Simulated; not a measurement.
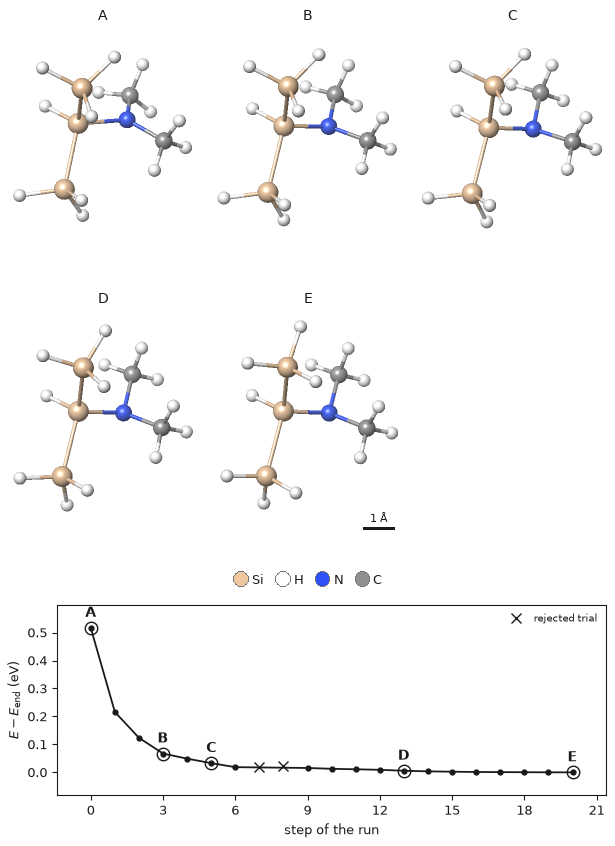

Frames of a relaxation of C2H13NSi3, marked on the history of the run. The picture is a ball-and-stick view, seen from a free direction.

The run prepares the start of a later molecular dynamics calculation, from a guessed geometry.

Theory: RKS BHLYP/STO-3G. Settings: no spin polarisation; force threshold 0.02 eV/Å; at most 40 steps.

Describe the path.

The atom that moves furthest after the best rigid fit is an H atom (0.94 Å). Largest moves by element: H 0.94 Å, N 0.41 Å, C 0.33 Å, Si 0.30 Å. Some distances before and after: Si–Si 2.218 → 2.262 Å, N–Si 1.819 → 1.779 Å, H–Si 1.460 → 1.432 Å, C–H 1.110 → 1.095 Å. Among the angles between lasting bonds that change: C–N–C 120.0° → 110.0°, H–Si–N 109.5° → 104.5°, Si–N–C 120.0° → 115.0°. Among other motions, groups turn about Si–Si by about 30°, Si–Si by about 30°. Over 18 accepted moves (20 points after the start) the energy falls by 0.517 eV. Largest force component: 1.9 eV/Å at the start, 0.016 eV/Å at the end. The line search rejected the trial steps at points 7, 8 of the run, counted from 0. The forces were under the threshold at step 13 (counted from 0), but the run went on from there. From step 0 to 3: the N atom moves most (0.27 Å), energy −0.449 eV. From step 3 to 5: an H atom moves most (0.23 Å), energy −0.034 eV. From step 5 to 13: an H atom moves most (0.45 Å), energy −0.027 eV. From step 13 to 20: an H atom moves most (0.36 Å), energy −0.006 eV.

Limits of the set-up: STO-3G is a minimal basis, so the numbers are rough.

Time and hardware: the BHLYP/STO-3G relaxation behind this (19 atoms in its input) took 2 min of wall time on one thread of Arm Neoverse V1, with a peak memory of 0.16 GiB. Command: `dft run input.yaml --threads 1 --pin off --max-ram 2048MiB --backend cpu --events-out ev --progress --plain --runs-dir out`. The host was shared, so the time is rough. The program was a development build.
